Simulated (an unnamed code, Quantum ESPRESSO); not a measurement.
# Os(0001), 4 layers: capacitance across a vacuum gap, part 2 of 6

Aim: potential against charge for Os(0001), 4 layers facing a metal electrode, and the capacitance that follows.

Quantum ESPRESSO 7.5; plane-wave DFT, PBEsol, GBRV ultrasoft pseudopotentials; geometry by the unnamed code with PAW datasets.

So far. Step 2 (Geometry from the unnamed code): The relaxation lowers the energy by 3 meV an atom. Held were the atoms numbered 1 and 2; the forces quoted are those on the free ones.

## (3) SCF with pw.x: charge -0.0195 e

ESM with bc3 puts vacuum below and a metal electrode at the cell's upper end, z = c/2, which holds the counter charge and sets the zero of potential. tot_charge counts missing electrons, so a negative value adds electrons. The energies and forces that the log prints for charged cells are not used here.

Level of this step: plane-wave DFT, PBEsol, GBRV ultrasoft pseudopotentials (Quantum ESPRESSO 7.5).

q0.in

```
&control
  prefix = 'q0'
  outdir = './out'
  pseudo_dir = './pseudo'
  calculation = 'scf'
  tprnfor = .true.
/
&system
  ibrav = 0
  nat = 4
  ntyp = 1
  ecutwfc = 40
  ecutrho = 200
  occupations = 'smearing'
  smearing = 'mv'
  degauss = 0.02
  assume_isolated = 'esm'
  esm_bc = 'bc3'
  tot_charge = -0.0195
/
&electrons
  conv_thr = 1e-08
  mixing_beta = 0.4
  electron_maxstep = 120
  mixing_mode = 'local-TF'
/
ATOMIC_SPECIES
  Os  190.2300  os_pbesol_v1.2.uspp.F.UPF
CELL_PARAMETERS angstrom
  2.74000000001769 0.00000000000000 0.00000000000000
  1.37000000000884 2.37290960638468 0.00000000000000
  0.00000000000000 0.00000000000000 21.48969000000000
ATOMIC_POSITIONS crystal
  Os  0.666666666667 0.666666666667 -0.126903194644
  Os  0.000000000000 0.000000000000 -0.026239574144
  Os  0.666666666667 0.666666666667 0.074906673231
  Os  -0.000000000000 -0.000000000000 0.173437137200
K_POINTS automatic
  12 12 1 0 0 0
```

Command:

```
$ OMP_NUM_THREADS=1 mpirun -n 4 pw.x -nk 4 -in q0.in > q0.out
```

What it wrote:

```text
Program PWSCF v.7.5 starts
[citation notice left out]

     Parallel version (MPI & OpenMP), running on       4 processor cores
     Number of MPI processes:                 4
     Threads/MPI process:                     1

     MPI processes distributed on     1 nodes
[...]
Current dimensions of program PWSCF are:
     Max number of different atomic species (ntypx) = 10
     Max number of k-points (npk) =  40000
     Max angular momentum in pseudopotentials (lmaxx) =  4
     Message from routine setup:
     using ibrav=0 with symmetry is DISCOURAGED, use correct ibrav instead

     K-points division:     npool     =       4
     Subspace diagonalization in iterative solution of the eigenvalue problem:
     a serial algorithm will be used

     G-vector sticks info
     --------------------
     sticks:   dense  smooth     PW     G-vecs:    dense   smooth      PW
     Sum         367     301     91                45009    32371    5979

     Using Slab Decomposition

     bravais-lattice index     =            0
     lattice parameter (alat)  =       5.1778  a.u.
     unit-cell volume          =     942.8845 (a.u.)^3
     number of atoms/cell      =            4
     number of atomic types    =            1
     number of electrons       =        64.02
     number of Kohn-Sham states=           38
     kinetic-energy cutoff     =      40.0000  Ry
     charge density cutoff     =     200.0000  Ry
     scf convergence threshold =      1.0E-08
     mixing beta               =       0.4000
     number of iterations used =            8  local-TF  mixing
     Exchange-correlation= SLA  PW   PSX  PSC
                           (   1   4  10   8   0   0   0)

     Effective Screening Medium Method
     =================================
     Boundary Conditions: Vacuum-Slab-Metal
     total charge in unit cell        =  -0.0195
     grid points for fit at edges     =        4

     celldm(1)=   5.177850  celldm(2)=   0.000000  celldm(3)=   0.000000
     celldm(4)=   0.000000  celldm(5)=   0.000000  celldm(6)=   0.000000

     crystal axes: (cart. coord. in units of alat)
               a(1) = (   1.000000   0.000000   0.000000 )
               a(2) = (   0.500000   0.866025   0.000000 )
               a(3) = (   0.000000   0.000000   7.842953 )

     reciprocal axes: (cart. coord. in units 2 pi/alat)
               b(1) = (  1.000000 -0.577350  0.000000 )
               b(2) = (  0.000000  1.154701  0.000000 )
               b(3) = (  0.000000  0.000000  0.127503 )

     PseudoPot. # 1 for Os read from file:
     ./pseudo/os_pbesol_v1.2.uspp.F.UPF
     Pseudo is Ultrasoft + core correction, Zval = 16.0
     Generated by new atomic code, or converted to UPF format
     Using radial grid of  983 points,  8 beta functions with:
                l(1) =   0
                l(2) =   0
                l(3) =   1
                l(4) =   1
                l(5) =   2
                l(6) =   2
                l(7) =   3
                l(8) =   3
     Q(r) pseudized with  8 coefficients,  rinner =    1.150   1.150   1.150
                                                       1.150   1.150   1.150
                                                       1.150

     atomic species   valence    mass     pseudopotential
     Os               16.00   190.23000     Os( 1.00)

      6 Sym. Ops. (no inversion) found

   Cartesian axes

     site n.     atom                  positions (alat units)
         1        Os     tau(   1) = (   1.0000000   0.5773503  -0.9952957  )
         2        Os     tau(   2) = (   0.0000000   0.0000000  -0.2057957  )
         3        Os     tau(   3) = (   1.0000000   0.5773503   0.5874895  )
         4        Os     tau(   4) = (   0.0000000   0.0000000   1.3602592  )

     number of k points=    19  Marzari-Vanderbilt smearing, width (Ry)=  0.0200
                       cart. coord. in units 2pi/alat
        k(    1) = (   0.0000000   0.0000000   0.0000000), wk =   0.0138889
        k(    2) = (   0.0000000   0.0962250   0.0000000), wk =   0.0833333
        k(    3) = (   0.0000000   0.1924501   0.0000000), wk =   0.0833333
        k(    4) = (   0.0000000   0.2886751   0.0000000), wk =   0.0833333
        k(    5) = (   0.0000000   0.3849002   0.0000000), wk =   0.0833333
        k(    6) = (   0.0000000   0.4811252   0.0000000), wk =   0.0833333
        k(    7) = (   0.0000000  -0.5773503   0.0000000), wk =   0.0416667
        k(    8) = (   0.0833333   0.1443376   0.0000000), wk =   0.0833333
        k(    9) = (   0.0833333   0.2405626   0.0000000), wk =   0.1666667
        k(   10) = (   0.0833333   0.3367877   0.0000000), wk =   0.1666667
[...]
k(   19) = (   0.3333333  -0.5773503   0.0000000), wk =   0.0277778

     Dense  grid:    45009 G-vectors     FFT dimensions: (  24,  24, 192)

     Smooth grid:    32371 G-vectors     FFT dimensions: (  24,  24, 180)

     Initial potential from superposition of free atoms

     starting charge      61.9999, renormalised to      64.0195

     negative rho (up, down):  5.048E-01 0.000E+00
     Starting wfcs are   52 randomized atomic wfcs

     Self-consistent Calculation

     iteration #  1     ecut=    40.00 Ry     beta= 0.40
     Davidson diagonalization with overlap
     ethr =  1.00E-02,  avg # of iterations =  1.9

     negative rho (up, down):  5.039E-01 0.000E+00

     total energy              =    -794.02945147 Ry
     estimated scf accuracy    <       4.57422578 Ry

     iteration #  2     ecut=    40.00 Ry     beta= 0.40
[...]
negative rho (up, down):  5.057E-01 0.000E+00

[...]
total energy              =    -794.01822862 Ry
     estimated scf accuracy    <       0.66585610 Ry

     iteration #  3     ecut=    40.00 Ry     beta= 0.40
[...]
negative rho (up, down):  5.212E-01 0.000E+00

[...]
total energy              =    -793.92070187 Ry
     estimated scf accuracy    <       0.22099627 Ry

     iteration #  4     ecut=    40.00 Ry     beta= 0.40
[...]
negative rho (up, down):  5.167E-01 0.000E+00

[...]
total energy              =    -794.03672597 Ry
     estimated scf accuracy    <       0.01824590 Ry

[...]
negative rho (up, down):  5.102E-01 0.000E+00

[...]
total energy              =    -794.06930246 Ry
     estimated scf accuracy    <       0.00435526 Ry

     iteration #  9     ecut=    40.00 Ry     beta= 0.40
[...]
negative rho (up, down):  5.094E-01 0.000E+00

[...]
total energy              =    -794.06955183 Ry
     estimated scf accuracy    <       0.00386543 Ry

     iteration # 10     ecut=    40.00 Ry     beta= 0.40
[...]
negative rho (up, down):  5.072E-01 0.000E+00

[...]
total energy              =    -794.07231680 Ry
     estimated scf accuracy    <       0.00254889 Ry

     iteration # 11     ecut=    40.00 Ry     beta= 0.40
[...]
negative rho (up, down):  5.024E-01 0.000E+00

[...]
total energy              =    -794.07797349 Ry
     estimated scf accuracy    <       0.00168497 Ry

     iteration # 12     ecut=    40.00 Ry     beta= 0.40
[...]
negative rho (up, down):  4.998E-01 0.000E+00

[...]
total energy              =    -794.08032386 Ry
     estimated scf accuracy    <       0.00143008 Ry

     iteration # 13     ecut=    40.00 Ry     beta= 0.40
[...]
negative rho (up, down):  5.002E-01 0.000E+00

[...]
total energy              =    -794.07826497 Ry
     estimated scf accuracy    <       0.00172143 Ry

     iteration # 14     ecut=    40.00 Ry     beta= 0.40
[...]
negative rho (up, down):  4.966E-01 0.000E+00

[...]
total energy              =    -794.08055760 Ry
     estimated scf accuracy    <       0.00025731 Ry

[...]
iteration # 20     ecut=    40.00 Ry     beta= 0.40
[...]
negative rho (up, down):  4.965E-01 0.000E+00

[...]
total energy              =    -794.07937999 Ry
     estimated scf accuracy    <       0.00000804 Ry

     iteration # 21     ecut=    40.00 Ry     beta= 0.40
[...]
negative rho (up, down):  4.965E-01 0.000E+00

[...]
total energy              =    -794.07937138 Ry
     estimated scf accuracy    <       0.00000167 Ry

     iteration # 22     ecut=    40.00 Ry     beta= 0.40
[...]
negative rho (up, down):  4.966E-01 0.000E+00

[...]
total energy              =    -794.07938668 Ry
     estimated scf accuracy    <       0.00000108 Ry

     iteration # 23     ecut=    40.00 Ry     beta= 0.40
[...]
negative rho (up, down):  4.966E-01 0.000E+00

[...]
total energy              =    -794.07937199 Ry
     estimated scf accuracy    <       0.00000014 Ry

     iteration # 24     ecut=    40.00 Ry     beta= 0.40
[...]
c_bands:  1 eigenvalues not converged
[...]
negative rho (up, down):  4.966E-01 0.000E+00

[...]
total energy              =    -794.07940136 Ry
     estimated scf accuracy    <       0.00000033 Ry

     iteration # 25     ecut=    40.00 Ry     beta= 0.40
[...]
negative rho (up, down):  4.965E-01 0.000E+00

[...]
total energy              =    -794.07940451 Ry
     estimated scf accuracy    <       0.00000003 Ry

     iteration # 26     ecut=    40.00 Ry     beta= 0.40
[...]
negative rho (up, down):  4.965E-01 0.000E+00

[...]
total energy              =    -794.07939646 Ry
     estimated scf accuracy    <       0.00000002 Ry

     iteration # 27     ecut=    40.00 Ry     beta= 0.40
[...]
negative rho (up, down):  4.965E-01 0.000E+00

[...]
End of self-consistent calculation

          k = 0.0000 0.0000 0.0000 (  3993 PWs)   bands (ev):

   -89.4756 -89.4124 -89.0331 -89.0040 -49.2311 -48.8017 -48.4665 -48.4665
   -48.3744 -48.3744 -48.3018 -48.1676 -47.9665 -47.9665 -47.9339 -47.9339
   -13.0581 -11.4930 -10.2562 -10.1572  -5.9471  -5.9471  -5.8154  -5.7402
    -5.7388  -5.7388  -5.1881  -5.0334  -5.0334  -4.8909  -4.8909  -3.4841
    -3.4841  -3.3380  -2.3507  -2.2427  -2.2427  -1.2008

          k = 0.0000 0.0962 0.0000 (  4005 PWs)   bands (ev):

   -89.4710 -89.4092 -89.0295 -89.0004 -49.2138 -48.8055 -48.5070 -48.4811
   -48.4467 -48.3848 -48.2756 -48.1770 -48.0116 -47.9800 -47.9776 -47.9451
   -12.7849 -11.2290  -9.9952  -9.8771  -6.3268  -6.1277  -6.0466  -5.7349
    -5.7152  -5.5533  -5.2043  -5.0443  -4.9069  -4.8539  -4.6931  -3.8227
    -3.5585  -3.4390  -3.0694  -2.3203  -2.1095  -1.2145

          k = 0.0000 0.1925 0.0000 (  4015 PWs)   bands (ev):

   -89.4584 -89.4006 -89.0199 -88.9907 -49.1667 -48.8389 -48.6162 -48.5724
   -48.5204 -48.4135 -48.2553 -48.2136 -48.1294 -48.0931 -48.0079 -47.9758
   -12.0323 -10.5410  -9.3466  -9.1502  -7.0374  -6.6846  -6.5601  -5.9063
    -5.7558  -5.1690  -5.1490  -4.9948  -4.9327  -4.4746  -4.4360  -4.1086
    -3.8879  -3.4314  -3.0772  -2.4434  -1.7785  -1.2458

          k = 0.0000 0.2887 0.0000 (  4035 PWs)   bands (ev):

   -89.4409 -89.3891 -89.0066 -88.9773 -49.1080 -48.9507 -48.7824 -48.6431
   -48.5727 -48.4533 -48.3219 -48.2917 -48.2335 -48.1806 -48.0490 -48.0174
   -11.0389  -9.8353  -8.8799  -8.5698  -7.5962  -7.0672  -6.9158  -6.1975
    -5.8496  -5.1776  -5.1029  -4.9604  -4.8677  -4.5272  -3.7690  -3.4550
    -3.2061  -2.7543  -2.6278  -2.2793  -1.2692  -1.2661

          k = 0.0000 0.3849 0.0000 (  4053 PWs)   bands (ev):

   -89.4229 -89.3780 -88.9934 -88.9639 -49.1091 -49.0917 -48.8965 -48.7042
   -48.6239 -48.4935 -48.4581 -48.4002 -48.2409 -48.2229 -48.0899 -48.0587
   -10.2872  -9.6706  -9.0472  -8.7104  -7.8704  -7.4710  -7.1375  -5.5623
    -5.4642  -5.4006  -5.2233  -4.4246  -4.2851  -4.0286  -2.8735  -2.3584
    -2.2041  -2.1166  -1.5616  -1.4465  -1.1236  -0.6403

          k = 0.0000 0.4811 0.0000 (  4049 PWs)   bands (ev):

   -89.4093 -89.3702 -88.9837 -88.9540 -49.2273 -49.1666 -48.8998 -48.7799
   -48.6608 -48.5472 -48.5230 -48.4434 -48.2638 -48.2348 -48.1196 -48.0887
   -10.0808  -9.8549  -9.3961  -8.7969  -8.0859  -7.8922  -7.2040  -5.6921
    -5.6582  -4.7747  -4.6547  -4.3065  -3.2602  -2.4102  -2.3611  -1.5733
    -1.0595  -0.8329  -0.8203  -0.6377  -0.3602  -0.1083

[...]
the Fermi energy is    -2.6590 ev

!    total energy              =    -794.07939207 Ry
     estimated scf accuracy    <          9.5E-09 Ry
     smearing contrib. (-TS)   =       0.00033728 Ry
     internal energy E=F+TS    =    -794.07972935 Ry

     The total energy is F=E-TS. E is the sum of the following terms:
     one-electron contribution =  -74038.94005914 Ry
     hartree contribution      =   36998.13267241 Ry
     xc contribution           =    -148.72728829 Ry
     ewald contribution        =   36395.45494567 Ry

     convergence has been achieved in  27 iterations

     negative rho (up, down):  4.965E-01 0.000E+00

     Forces acting on atoms (cartesian axes, Ry/au):

     atom    1 type  1   force =     0.00000000    0.00000000    0.03880754
     atom    2 type  1   force =     0.00000000    0.00000000   -0.01912128
     atom    3 type  1   force =     0.00000000    0.00000000    0.00022779
     atom    4 type  1   force =    -0.00000000   -0.00000000   -0.01927710

     Total force =     0.047364     Total SCF correction =     0.001087

[...]
=------------------------------------------------------------------------------=
   JOB DONE.
=------------------------------------------------------------------------------=
[...]
```

Read from the output:

* Fermi energy: -2.659 eV
* vacuum line at the lower end of the cell, over the Fermi level: 5.498 eV
* slope of the potential above: -0.5447 eV/Å
* vacuum line at the upper end of the cell, over the Fermi level: 2.658 eV

The potential energy, planar mean oscillates, so the rows of the table below give means over windows of 1.12 Å about each position, cut where the curve ends. Its maxima inside the range that stand out by 2 % of the span (Å: eV): -2.7: -10.6, -1.7: -2.59, -0.6: -11.1, 0.6: -2.76, 1.6: -11.2, 2.7: -3.14, 3.7: -10.6, 6.0: 4.96. Its minima: -3.1: -13.6, -2.4: -13.8, -1.0: -14.3, -0.1: -14.2, 1.2: -14.3, 2.0: -14.4, 3.4: -13.8, 4.1: -13.7.

Electrostatic potential energy of an electron; zero at the Fermi level. Table of potential energy, planar mean by z; means over each step:

```
 z (Å)  potential energy, planar mean (eV)
-10.18                                5.50
 -9.06                                5.50
 -7.94                                5.50
 -6.82                                5.50
 -5.70                                5.45
 -4.58                                4.60
 -3.46                               -6.34
 -2.34                               -10.4
 -1.22                               -8.79
 -0.10                               -10.3
  1.02                               -9.34
  2.14                               -9.90
  3.26                               -9.97
  4.38                               -7.33
  5.50                                4.21
  6.62                                4.81
  7.74                                4.28
  8.86                                3.68
  9.98                                3.07
```

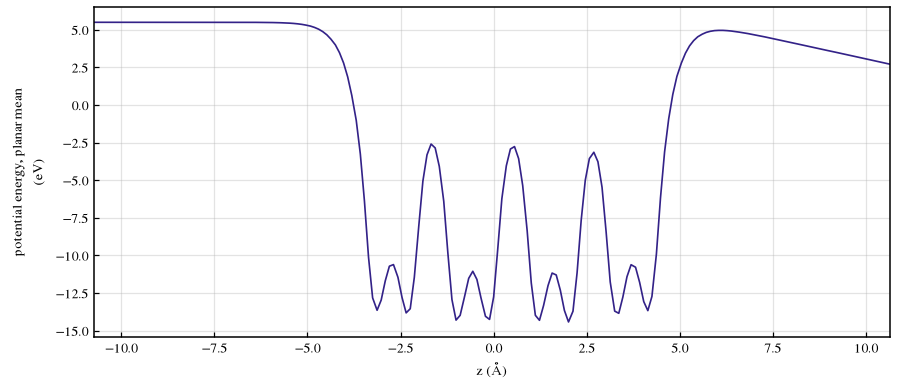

Potential energy, planar mean, plotted against z.

The run needed 27 iterations to bring the estimated error under 1e-08 Ry.

Inside the slab this potential holds the local part of the pseudopotentials, which can be repulsive at the nuclei; only its value in the vacuum has a meaning of its own.

Gauss's law asks for a slope of 180.95 q/A = -0.543 eV/Å in the gap; the run gives -0.545.

[end of part 2 of 6]

[Logs are printed without paths, hosts, clocks, repeated set-up lines and the standing remarks that a program may print on its own settings, such as how far it seeks lower states.]

[Hosts, paths, dates, database ids (printed as entryN), source tags and the programs' standing remarks are cut or masked in the printed files.]

[Maps of the electrostatic potential energy from the unnamed code leave out the sawtooth potential of an applied field or a dipole correction, so their vacuum need not be flat; planar profiles and work functions include it.]
